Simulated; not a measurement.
# MoBr3 (honeycomb trihalide sheet): Hubbard U and Hund's J by constrained RPA

Aim: U, U′ and J for the Mo t2g shell of MoBr3 (honeycomb trihalide sheet).

Program: an electronic-structure code. Level of theory: non-magnetic PBE, then constrained RPA, plane waves, PAW. Results are calculated unless marked as measured.

**1. Set-up**

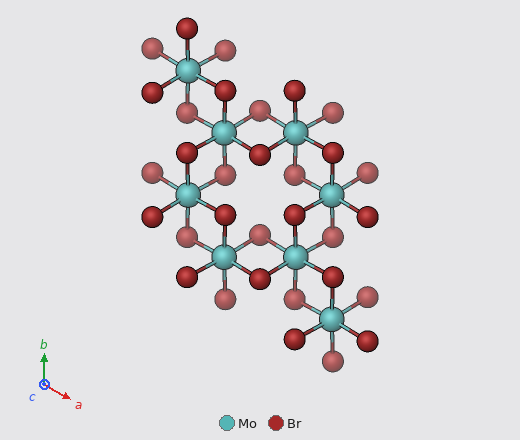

The cell as given, from above (molybdenum teal, bromine red). 2×2×1 cells are drawn. Some periodic images of atoms are drawn too.

The cell holds 8 atoms: 2 Mo and 6 Br. Cell: a = 6.008 Å, b = 6.008 Å, c = 29.859 Å, α = 90.0°, β = 90.0°, γ = 120.0°. Vacuum lies along c.

The structure was relaxed with PBE. The structure was generated from a model, not taken from a measurement. The runs that relaxed it are not among those shown. The program's search for lower electronic states was switched off, so nothing shows that the state found is the lowest. The default PAW set here is soft_2. Its files were made with PBE. The Coulomb interaction is cut off across the vacuum.

**2. PBE bands and orbital weights**

This step: DFT, PBE, plane waves, PAW.

input.yaml

```yaml
crystal:
  lattice:
    - [-2.45280825, 4.9056165, -2.45280825]
    - [-2.45280825, -2.45280825, 4.9056165]
    - [17.23921716, 17.23921716, 17.23921716]
  atoms:
    - { symbol: Mo, position: [0.3333333333, 0.6666666667, 0.3186555567] }
    - { symbol: Mo, position: [0.6666666667, 0.3333333333, 0.3186555567] }
    - { symbol: Br, position: [0.3224419723, 0.0, 0.3716946409] }
    - { symbol: Br, position: [0.0, 0.3224419723, 0.3716946409] }
    - { symbol: Br, position: [0.6775580277, 0.6775580277, 0.3716946409] }
    - { symbol: Br, position: [0.6775580277, 0.0, 0.2656164726] }
    - { symbol: Br, position: [0.0, 0.6775580277, 0.2656164726] }
    - { symbol: Br, position: [0.3224419723, 0.3224419723, 0.2656164726] }
  periodic: [true, true, false]
kpoints:
  mp_grid: { grid: [6, 6, 1] }
  band_path:
    path:
      - [0.0, 0.0, 0.0]
      - [0.5, 0.0, 0.0]
      - [0.33333333, 0.33333333, 0.0]
      - [0.0, 0.0, 0.0]
    npoints: 10
hamiltonian:
  xc: pbe
scf:
  occupations: { method: gaussian, width: 0.08 }
  n_extra_bands: 24
  max_iter: 150
  lower_state_search: "off"
output:
  eigenvalues: true
  forces: true
  stress: true
  fatbands: true
  write_density: true
  write_potential: true
  elf: true
  volumetric_format: npy
```

Launch:

```sh
$ dft run input.yaml --threads 8 --pin off --max-ram 14745MiB --backend cpu --events-out ev --progress --plain --runs-dir out
```

Numbers of over 12 decimals in the logs are rounded to 6 here.

Output:

```text
scf.n_extra_bands = 24 over 35 filled bands (N_el = 70.0): the run solves 59 bands
Engine: dft, aarch64-unknown-linux-gnu
Pseudopotentials: kind: paw
Pseudopotential: Mo, paw, valence charge 14, recommended cutoff 420 eV (normal), Mo.paw
Pseudopotential: Br, paw, valence charge 7, recommended cutoff 420 eV (normal), Br.paw
Functional definition: PBE
  parameter kappa = 0.804
  parameter beta = 0.066725
  exchange = pbe_x(kappa = kappa, mu = beta*pi^2/3)
  correlation = pbe_c(beta = beta)
Crystal: 8 atoms, lattice volume = 933.442 Å³
Basis set: ecut = 420 eV, 18129 PW (Γ), exchange–correlation on 90×90×400 points (8 copies of the dense FFT grid, shifted against one another)
Bands: 59, of which v1, the nominal top of the filled ones, is band 35 counted from 1 (34 counted from 0)
Symmetry: 12 space group operations
Space group: P-31m (ITA 162), of the structure as read, at distance tolerance 9.8e-5 Å
k-points: 7 of 36
Non-local potential: Mo, projectors of the file, l = 0: 3, l = 1: 2, l = 2: 2, l = 3: 1
Non-local potential: Br, projectors of the file, l = 0: 2, l = 1: 2, l = 2: 2
PAW form: soft (Blöchl's): semilocal exchange-correlation on the pseudo side does not see the compensation charge
PAW one-centre angular grid: Mo, 590 points (default); XC on 64 Gauss nodes
PAW one-centre angular grid: Br, 110 points (default); XC on 64 Gauss nodes
Initial density: superposition of atomic densities (neutral atoms: chi_scale 0, normalization atom), corrected by the library's trained network
Initial wavefunctions: pseudopotential atomic-orbital guess
Functional: x = pbe(κ = 0.804, μ = 0.219515), c = pbe(β = 0.066725)
SCF iter   1: F=—  HF=-26614.525901 eV  |F-HF|=—  |Δ(HF+E_count)|=         —  Δρ=2.80e-3  dr2=1.25e-1  ethr=1.77e-3  ⟨swp⟩=14.4  Hψ=3242  notcnv=0  defer=46
preconditioner: auto → Resta (q_TF=auto, 1.772 Å⁻¹)  ε∞=1.6  [insulator: Δε(μ)=0.455 eV  Ē_g=11.282 eV  σ=0.080 eV  W_gap=1.00  n_scr=94 (ndim 8)  ℏωp=8.9 eV  f_vac=0.758  D(μ)=0.00/eV (n_scr^D=0)  ε∞_Penn≈1.6  vacuum switching on, ρ_ref=9.2e-3 e/Å³]
SCF iter   2: F=—  HF=-26614.542425 eV  |F-HF|=—  |Δ(HF+E_count)|=   1.65e-2  Δρ=2.79e-3  dr2=2.02e-1  ethr=1.78e-4  ⟨swp⟩=3.6  Hψ=891  notcnv=0  defer=111
SCF iter   3: F=—  HF=-26614.512923 eV  |F-HF|=—  |Δ(HF+E_count)|=   2.95e-2  Δρ=9.69e-4  dr2=4.60e-3  ethr=1.78e-4  ⟨swp⟩=2.3  Hψ=489  notcnv=0  defer=111
SCF iter   4: F=—  HF=-26614.513770 eV  |F-HF|=—  |Δ(HF+E_count)|=   8.48e-4  Δρ=1.51e-4  dr2=1.24e-4  ethr=6.57e-6  ⟨swp⟩=3.1  Hψ=675  notcnv=0  defer=111
SCF iter   5: F=—  HF=-26614.513880 eV  |F-HF|=—  |Δ(HF+E_count)|=   1.10e-4  Δρ=4.34e-5  dr2=1.05e-5  ethr=1.77e-7  ⟨swp⟩=3.0  Hψ=743  notcnv=0  defer=111
SCF iter   6: F=—  HF=-26614.513815 eV  |F-HF|=—  |Δ(HF+E_count)|=   6.55e-5  Δρ=1.23e-5  dr2=1.08e-6  ethr=1.50e-8  ⟨swp⟩=2.7  Hψ=686  notcnv=0  defer=119
iter 7 met the thresholds in force, and the SCF goes on: an eigenvalue changes by 16.63 meV, over its tolerance of 10.00 meV (output.eigenvalues, Limitations)
SCF iter   7: F=-26614.513815 eV  HF=-26614.513815 eV  |F-HF|=8.83e-8  |Δ(HF+E_count)|=   4.99e-7  Δρ=1.65e-6  dr2=1.77e-8  ethr=1.43e-10  ⟨swp⟩=39.6  Hψ=5987  notcnv=0
iter 8 met the thresholds in force, and the SCF goes on: an eigenvalue changes by 10.80 meV, over its tolerance of 10.00 meV (output.eigenvalues, Limitations)
SCF iter   8: F=-26614.513815 eV  HF=-26614.513815 eV  |F-HF|=1.74e-8  |Δ(HF+E_count)|=   7.76e-8  Δρ=3.85e-7  dr2=9.65e-10  ethr=2.53e-11  ⟨swp⟩=18.3  Hψ=3313  notcnv=0
Mixer restart at iter 8: flushing history
SCF iter   9: F=-26614.513815 eV  HF=-26614.513815 eV  |F-HF|=3.67e-9  |Δ(HF+E_count)|=   1.84e-8  Δρ=3.35e-7  dr2=3.96e-9  ethr=1.38e-12  ⟨swp⟩=17.1  Hψ=3150  notcnv=0
SCF 1 converged in 9 iterations: F = -26614.513815 eV  dr2 = 3.96e-9
  greatest PAW one-centre occupation: 0.998 electrons in one spin orbital (limit 2), on the Mo atom at site 1 (counted from 0), in its partial waves of l = 0
NSCF: frozen V_eff on 31 k-points
SCF converged after 9 iterations
an eigenvalue changed by more than its tolerance at an iteration that met the thresholds in force, so the SCF went on 2 times, its first undamped step at iteration 8: the last check found none over its tolerance
Free energy (F): -26614.513815 eV
Harris-Foulkes:  -26614.513815 eV  (|F-HF|=3.67e-9)
Internal energy: -26614.513811 eV  (E = F + TS)
E sigma→0 (E₀):  -26614.513813 eV
Entropy (-TS):   -0.000004 eV (-0.001 meV/atom)
Fermi energy:    -4.859570 eV
--- Per-component energies (eV) ---
  E_band       = -1353.204735
  E_kinetic    = 1676.611751
  E_local      = -88062.936013  (includes V_loc(G=0)·N_el)
  E_nonlocal   = 709.791159
  E_hartree    = 42876.718409
  E_xc         = -1948.177086
  E_vxc        = -1072.152633  (∫ρ·V_xc dr)
  E_paw        = -19883.372427  (= ΣΔE_a)
  E_vpaw       = -357.946578  (= ΣTr[D̂ρ^β])
  E_aug_tail   = 0.000099  (compensation charges beyond the density's cutoff)
  E_ewald      = 38016.850297
  E_smearing   = -0.000004  (= −TS)
  E_closure    = 0.000000  (closes the sum)
  Σ components = -26614.513815   (vs F -26614.513815, Δ=0.00e0)
--- Forces (eV/Å), atoms counted from 1 ---
  atom   1  Mo     0.00000000     0.00000000    -0.00000000
  atom   2  Mo    -0.00000000    -0.00000000     0.00000000
  atom   3  Br    -0.00136074    -0.00404078    -0.00136074
  atom   4  Br    -0.00136074    -0.00136074    -0.00404078
  atom   5  Br    -0.00404078    -0.00136074    -0.00136074
  atom   6  Br     0.00136074     0.00404078     0.00136074
  atom   7  Br     0.00136074     0.00136074     0.00404078
  atom   8  Br     0.00404078     0.00136074     0.00136074
  max |Σ_I F_I| component: 4.21e-17 eV/Å
--- 2D stress c σ (N/m, compression-positive) ---
       -0.007553       0.003776       0.003776
        0.003776      -0.007553       0.003776
        0.003776       0.003776      -0.007553
  P = ½ c Tr σ = -0.0113 N/m
--- Band table (eV; the first three rows and the last of 7) ---
  k-point 0: bands = [... 31 lower, -6.4193, -5.2545, -5.2512, -5.2512, -4.6563, -4.5386, -4.5386, -2.8303, ... 20 higher]
  k-point 1: bands = [... 31 lower, -6.6395, -5.3592, -5.1932, -5.1379, -4.5567, -4.5314, -4.4982, -3.1415, ... 20 higher]
  k-point 2: bands = [... 31 lower, -6.9436, -5.6245, -5.4126, -5.0881, -4.5622, -4.5007, -4.2574, -3.2770, ... 20 higher]
  k-point 6: bands = [... 31 lower, -7.2629, -5.7160, -5.6752, -5.6752, -4.4646, -4.2464, -4.2464, -2.7375, ... 20 higher]
  ° read free of the cell's end (the report's vacuum.weakly_bound_levels)
```

Wall time 24 s (8 threads of Arm Neoverse V2, shared host); peak memory 2.5 GiB.

This step gave:

- filled bands: 35
- gap: 0.4283 eV
- valence top at: k = (0.300, 0.000, 0.000)
- conduction bottom at: Γ
- least direct gap: 0.5095 eV

The gap is indirect, with the least direct gap 0.08 eV higher.

Electronic bands along the path, in eV, zero at the Fermi level:

```csv
point,band 32,band 33,band 34,band 35,band 36,band 37,band 38,band 39
Γ,-1.56,-0.40,-0.39,-0.39,0.20,0.32,0.32,2.03
M,-2.21,-1.02,-0.69,-0.25,0.26,0.39,0.70,1.50
K,-2.40,-0.86,-0.82,-0.82,0.40,0.61,0.61,2.12
Γ,-1.56,-0.40,-0.39,-0.39,0.20,0.32,0.32,2.03
```

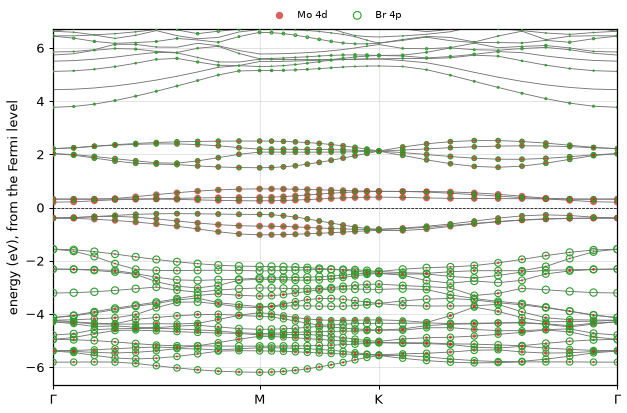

Electronic bands along the path; dots are coloured as in the legend, and their area grows with the weight.

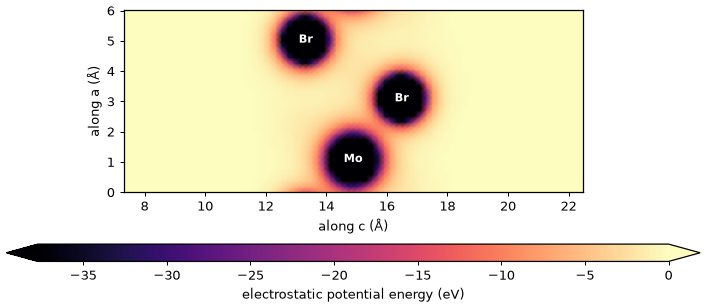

Electrostatic potential energy in the ca plane at fractional y = 0.322, with atoms of Mo and Br within 0.2 Å of it. With pseudopotentials it is smooth inside the atoms' cores, unlike the true potential. The map starts off the cell's origin, so that atoms lie inside it. The far vacuum is left out of the map.

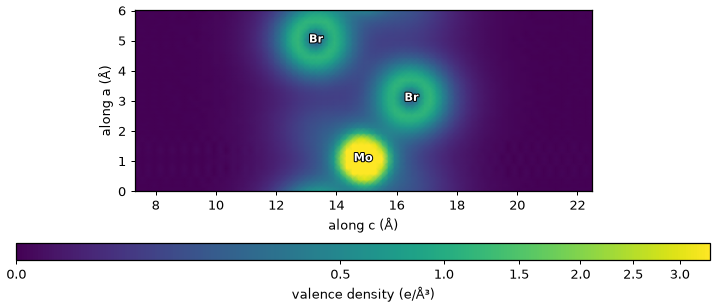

Valence density in the ca plane at fractional y = 0.322, with atoms of Mo and Br within 0.2 Å of it. It is the smooth field of the valence electrons, not physical close to the nuclei. The map starts off the cell's origin, so that atoms lie inside it. The colour scale is stretched toward low values. The far vacuum is left out of the map.

**3. Constrained RPA: Mo t2g, bands v3 to c3, 6×6×1 mesh, medium accuracy**

Constrained RPA screens the interaction with every transition except those inside the target bands, which a later many-body model would treat itself.

This step: constrained RPA on PBE, plane waves, PAW.

input.yaml, the sections that differ from step 2:

```yaml
kpoints:
  mp_grid: { grid: [6, 6, 1] }
output:
  crpa:
    kmesh: [6, 6, 1]
    target_bands: [v3, c3]
    projections: [{ species: Mo, l: d, shell: 4, orbitals: [dxz, dyz, dxy] }]
  local_orbitals:
    kmesh: [12, 12, 1]
    orbitals: [{ species: Mo, l: d, shell: 4, orbitals: [dxz, dyz, dxy] }]
    window: { bands: [v3, c3] }
    seedname: lo
# crystal, hamiltonian, scf: as in step 2
```

Output:

```text
[...]
Crystal: 8 atoms, lattice volume = 933.442 Å³
Basis set: ecut = 420 eV, 18129 PW (Γ)
Bands: 59, of which v1, the nominal top of the filled ones, is band 35 counted from 1 (34 counted from 0)
[... 1 set-up line as in the run before ...]
[...]
k-points: 7 of 36
[...]
SCF iter   1: F=—  HF=-26614.525971 eV  |F-HF|=—  |Δ(HF+E_count)|=         —  Δρ=2.80e-3  dr2=1.25e-1  ethr=1.77e-3  ⟨swp⟩=14.3  Hψ=3243  notcnv=0  defer=46
[...]
SCF iter   7: F=-26614.514027 eV  HF=-26614.514027 eV  |F-HF|=4.42e-8  |Δ(HF+E_count)|=   4.70e-7  Δρ=1.64e-6  dr2=1.76e-8  ethr=1.43e-10  ⟨swp⟩=28.0  Hψ=3709  notcnv=0
SCF 1 converged in 7 iterations: F = -26614.514027 eV  dr2 = 1.76e-8
[...]
NSCF: frozen V_eff on 22 k-points
[...]
cRPA screening: q 1/36
cRPA screening: q 2/36
cRPA screening: q 6/36 (q-point 3)
cRPA screening: q 10/36 (q-point 4)
cRPA screening: q 12/36 (q-point 8)
cRPA screening: q 14/36 (q-point 9)
cRPA screening: q 18/36 (q-point 10)
cRPA screening: q 22/36 (q-point 11)
cRPA screening: q 26/36 (q-point 12)
cRPA screening: q 28/36 (q-point 15)
cRPA screening: q 30/36 (q-point 16)
cRPA screening: q 34/36 (q-point 17)
cRPA screening: q 36/36 (q-point 22)
SCF converged after 7 iterations
Free energy (F): -26614.514027 eV
[...]
Internal energy: -26614.514022 eV  (E = F + TS)
E sigma→0 (E₀):  -26614.514024 eV
Entropy (-TS):   -0.000004 eV (-0.001 meV/atom)
Fermi energy:    -4.859492 eV
[...]
--- Band table (eV; the first three rows and the last of 7) ---
  k-point 0: bands = [... 31 lower, -6.4192, -5.2545, -5.2511, -5.2511, -4.6562, -4.5386, -4.5386, -2.8302, ... 20 higher]
  k-point 1: bands = [... 31 lower, -6.6394, -5.3592, -5.1931, -5.1378, -4.5566, -4.5313, -4.4981, -3.1414, ... 20 higher]
  k-point 2: bands = [... 31 lower, -6.9436, -5.6244, -5.4125, -5.0880, -4.5621, -4.5006, -4.2573, -3.2769, ... 20 higher]
  k-point 6: bands = [... 31 lower, -7.2628, -5.7159, -5.6752, -5.6752, -4.4645, -4.2463, -4.2463, -2.7374, ... 20 higher]
  the weakly bound empty levels are not read free of the cell's end (no_gap_told)
--- cRPA (band scheme, projected local orbitals): target bands 33..38 (1-based), 6 Wannier function(s), 6×6×1 mesh, 76 bands' worth read of 81 solved, ecut_chi 136.0 eV, v(q+G=0) probe_charge, pair densities all_electron ---
  bands read: the sum over 76 bands ends inside a degenerate multiplet in 2 slots, whose members it reads at an even weight; the widest, k=14: bands 76 to 77 (counted from 1) at 1/2 each
  χ-basis size per q: N_G = 3333..3388
  window electrons = 6.0000, filled by tetrahedron_uncorrected; constrained ε̄⁻¹(q = 0, 0) head = 0.689577; min gauge Gram eig = 0.5804
  Kanamori averages over each shell's own Wannier functions (sites counted from 0, functions from 1):
  Each shell's averages of U are screened by what lies outside the whole window alone: parameters of one model of all the shells.
    Site 0, 4D, 3 of 5 d orbitals (Wannier functions 1, 2, 3; wannier90's mr 2, 3, 5):
      screened: U = 3.1786 eV, U' = 2.6066 eV, J = 0.2578 eV
      screened, to within: U = 9.9e-3 eV, U' = 9.9e-3 eV, J = 4.6e-4 eV
      bare: V = 10.5991 eV, V' = 9.7706 eV, J = 0.3742 eV
    Site 1, 4D, 3 of 5 d orbitals (Wannier functions 4, 5, 6; wannier90's mr 2, 3, 5):
      screened: U = 3.1786 eV, U' = 2.6066 eV, J = 0.2578 eV
      screened, to within: U = 9.9e-3 eV, U' = 9.9e-3 eV, J = 4.6e-4 eV
      bare: V = 10.5991 eV, V' = 9.7706 eV, J = 0.3742 eV
  Hermiticity witness max|P − P†| over intra, direct and exchange elements: 9.77e-15 eV (screened), 4.21e-17 eV (bare)
  Reality witness max|Im| over intra, direct and exchange elements: 1.50e-16 eV (screened), 3.08e-16 eV (bare)
```

The job ended after 12 min (8 threads; peak memory 8.3 GiB; 1.5 h of CPU time).

This step gave:

```yaml
u: 3.179 eV
u_prime_inter_orbital: 2.607 eV
j: 0.2578 eV
bare_v: 10.60 eV
bare_j: 0.3742 eV
stated_bound_on_u: 0.009817 eV
u_over_bare_v: 0.2999
electrons_in_the_window: 6
head_of_the_constrained_inverse_dielectric_matrix: 0.6896
least_eigenvalue_of_the_projection_s_overlap: 0.5804
target_functions: 6
bands_in_the_sums: 76
r_m_s_miss_of_the_model_bands: 5.51e-5 eV
width_of_the_target_bands: 1.727 eV
weight_of_the_projected_orbitals_in_the_window: 0.7639
```

On the Mo t2g shell, screening brings the on-site interaction from 10.6 eV down to U = 3.18 eV.

Kanamori averages over each shell's functions. Crpa shells, by row:

| site | element | shell | orbitals | U (eV) | U' (eV) | J (eV) | bare V (eV) | bare V' (eV) | bare J (eV) | bound on U (eV) |
| --- | --- | --- | --- | --- | --- | --- | --- | --- | --- | --- |
| 1 | Mo | 4D | 3 | 3.179 | 2.607 | 0.2578 | 10.6 | 9.771 | 0.3742 | 0.009817 |
| 2 | Mo | 4D | 3 | 3.179 | 2.607 | 0.2578 | 10.6 | 9.771 | 0.3742 | 0.009817 |

Density-density elements U_iijj, eV. U matrix, by row:

```
orbital  Mo1 dxz  Mo1 dyz  Mo1 dxy  Mo2 dxz  Mo2 dyz  Mo2 dxy
Mo1 dxz    3.179    2.607    2.607    1.549    1.623    1.586
Mo1 dyz    2.607    3.179    2.607    1.623    1.719    1.623
Mo1 dxy    2.607    2.607    3.179    1.586    1.623    1.549
Mo2 dxz    1.549    1.623    1.586    3.179    2.607    2.607
Mo2 dyz    1.623    1.719    1.623    2.607    3.179    2.607
Mo2 dxy    1.586    1.623    1.549    2.607    2.607    3.179
```

Exchange elements U_ijji, eV. J matrix, by row:

| orbital | Mo1 dxz | Mo1 dyz | Mo1 dxy | Mo2 dxz | Mo2 dyz | Mo2 dxy |
| --- | --- | --- | --- | --- | --- | --- |
| Mo1 dxz | - | 0.258 | 0.258 | 0.001 | 0.006 | 0.015 |
| Mo1 dyz | 0.258 | - | 0.258 | 0.006 | 0.026 | 0.006 |
| Mo1 dxy | 0.258 | 0.258 | - | 0.015 | 0.006 | 0.001 |
| Mo2 dxz | 0.001 | 0.006 | 0.015 | - | 0.258 | 0.258 |
| Mo2 dyz | 0.006 | 0.026 | 0.006 | 0.258 | - | 0.258 |
| Mo2 dxy | 0.015 | 0.006 | 0.001 | 0.258 | 0.258 | - |

Projected local orbitals of the target window. Electronic bands along the path, in eV, zero at the Fermi level; v1 is the highest filled band, c1 the lowest empty one:

| point | v3 | v2 | v1 | c1 | c2 | c3 |
| --- | --- | --- | --- | --- | --- | --- |
| Γ | -0.40 | -0.39 | -0.39 | 0.20 | 0.32 | 0.32 |
| M | -1.02 | -0.69 | -0.25 | 0.26 | 0.39 | 0.70 |
| K | -0.86 | -0.82 | -0.82 | 0.40 | 0.61 | 0.61 |
| Γ | -0.40 | -0.39 | -0.39 | 0.20 | 0.32 | 0.32 |

The same for Kohn-Sham, solved directly:

```csv
point,v3,v2,v1,c1,c2,c3
Γ,-0.40,-0.39,-0.39,0.20,0.32,0.32
M,-1.02,-0.69,-0.25,0.26,0.39,0.70
K,-0.86,-0.82,-0.82,0.40,0.61,0.61
Γ,-0.40,-0.39,-0.39,0.20,0.32,0.32
```

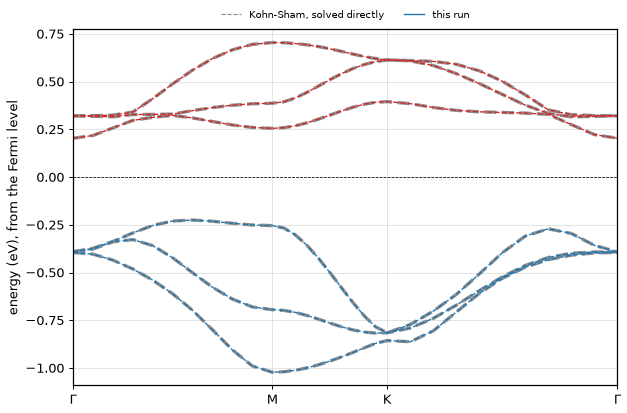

Electronic bands along the path; lines of filled and empty bands in two colours; dashed: Kohn-Sham, solved directly.

Onsite levels, by row:

```
orbital  level less Fermi level (eV)
Mo1 dxz                      -0.0683
Mo1 dyz                      -0.0683
Mo1 dxy                      -0.0683
Mo2 dxz                      -0.0683
Mo2 dyz                      -0.0683
Mo2 dxy                      -0.0683
```

Largest distinct elements between sites. Hoppings, by row:

```csv
from,to,cell,distance (Å),t (eV)
Mo2 dxy,Mo1 dxy,1 0 0,3.469,-0.4775
Mo1 dyz,Mo2 dyz,-1 0 0,3.469,0.1284
Mo2 dxz,Mo1 dxz,1 1 0,6.938,-0.08
Mo2 dxz,Mo1 dyz,1 0 0,3.469,0.0534
Mo2 dxy,Mo2 dxz,-1 -1 0,6.008,-0.0513
Mo2 dxy,Mo2 dxy,2 1 0,10.41,-0.0214
Mo2 dxy,Mo1 dyz,1 0 0,3.469,-0.0195
Mo2 dxz,Mo2 dxz,0 1 0,6.008,0.016
Mo2 dxz,Mo1 dyz,-1 0 0,9.178,0.0157
Mo1 dyz,Mo1 dxy,1 0 0,6.008,-0.0147
Mo1 dxy,Mo2 dyz,-2 0 0,9.178,-0.012
Mo2 dxz,Mo1 dyz,-1 -1 0,6.938,-0.01
```

**4. Summary of results**

```json
{"Mo t2g": "U 3.18 eV, U′ 2.61 eV, J 0.26 eV, bare V 10.6 eV", "method": "constrained RPA on non-magnetic PBE, 6×6×1 mesh, static; search for lower states off"}
```

What this shows: For Mo t2g, screening cuts the on-site interaction from 10.60 eV to 3.18 eV. U − 2J differs from U′ by +0.06 eV, so the Kanamori relation holds well. U is 1.8 times the width of the target bands. The parent state is non-magnetic and the interaction static (zero frequency); U depends on the window and the orbitals, so it belongs to this model alone.

[Paths, hosts, dates, memory and timing lines, banners, echoed tables and standing remarks are left out of the program output.]

[Logs are printed without paths, hosts, clocks, repeated set-up lines and the standing remarks that a program may print on its own settings, such as how far it seeks lower states.]

[Runs of the session that timed out or met a known fault of the program may be left out.]

[Hosts, paths, dates, database ids (printed as entryN), source tags and the programs' standing remarks are cut or masked in the printed files.]
